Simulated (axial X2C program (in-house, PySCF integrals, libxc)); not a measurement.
# Run report: IV⁺, relativistic diatomic calculation

System: IV⁺, single determinant with Ω = 1/2 (not the lowest found).
Method: PBE0, two-component X2C with atomic mean-field Coulomb and Gaunt terms, I dyall-cv3z, V dyall-cv3z (cores contracted) (axial X2C program (in-house, PySCF integrals, libxc)).

Input:
```
{"zs": [53, 23], "q": 1, "bas": ["dyall-cv3z", "dyall-cv3z"], "levels": ["PBE0", "HF", "M06"], "cc": true, "r0": 2.67, "thr": -2.0, "nmax": 90, "npts": 10, "nst": 2, "ntry": 6}
```

The line is the task of a batch: nuclear charges, charge, bases, the levels to run, a first guess of the distance and further settings. This report covers PBE0 with spin-orbit coupling. The log is that of the reference distance 2.462 Å, started from orbitals converged before.

Launched within a batch (the task file carries these settings):
```bash
python <driver script> task.json out
```

Log:
```
two-component X2C + atomic mean field  PBE0
basis functions 240  fitting functions 1269  grid points 5801
iter        total energy     max residual
   1      -8060.976683507     2.56e-05
   2      -8060.976683482     6.89e-05
   3      -8060.976683519     1.21e-05
   4      -8060.976683521     3.87e-06
   5      -8060.976683523     4.97e-06
converged
one-electron -11556.94202904  Coulomb 3466.69315085  exact exchange -56.17170451  xc functional -172.01292724  nuclear repulsion 262.00935017  atomic mean-field constant -4.55252374
```

The points of the curve:

```
R (Å)   E (hartree)  dipole (D; origin at the first atom, positive when the second is positive)  highest filled (eV)  lowest empty (eV)
2.314  −8060.968023                                                                       11.43               −11.97              −9.04
2.388  −8060.974120                                                                       11.87               −12.05              −9.10
2.462  −8060.976684                                                                       12.27               −12.09              −9.23
2.548  −8060.976392                                                                       12.70               −12.12              −9.35
2.634  −8060.973653                                                                       13.06               −12.13              −9.46
```

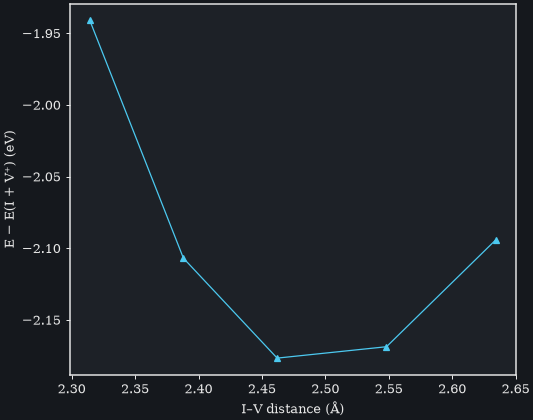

Energy at 5 bond lengths, for one set of occupations held fixed; the line joins the points. A polynomial of degree 3 through 5 points gives rₑ = 2.496 Å, ωₑ = 290.3 cm⁻¹ and Bₑ = 0.07446 cm⁻¹. The minimum lies 2.18 eV below I + V⁺, each computed as one determinant at the same level.

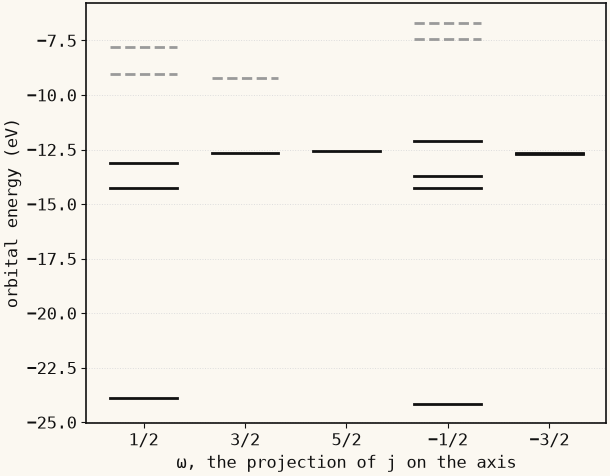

Orbital energies near the frontier at 2.46 Å, filled (solid) and empty (dashed). The highest filled spinor (−1/2; 54 % I p, 37 % V d) lies at −12.09 eV, the lowest empty one (3/2; 64 % V d, 28 % I p) at −9.23 eV.

Results in brief:

| quantity | value |
| --- | --- |
| outcome | converged |
| bond length rₑ | 2.496 Å |
| ωₑ | 290.3 cm⁻¹ |
| energy at the minimum | −8060.97693 hartree |
| depth below the fragments | 2.18 eV |
| hardware | 1 thread of Arm Neoverse N1, 98 GiB of memory available, shared host |
| wall time | 11 s |
| peak memory | 0.78 GiB |

Remarks:

Limits: 5 of the 10 points asked for were kept.
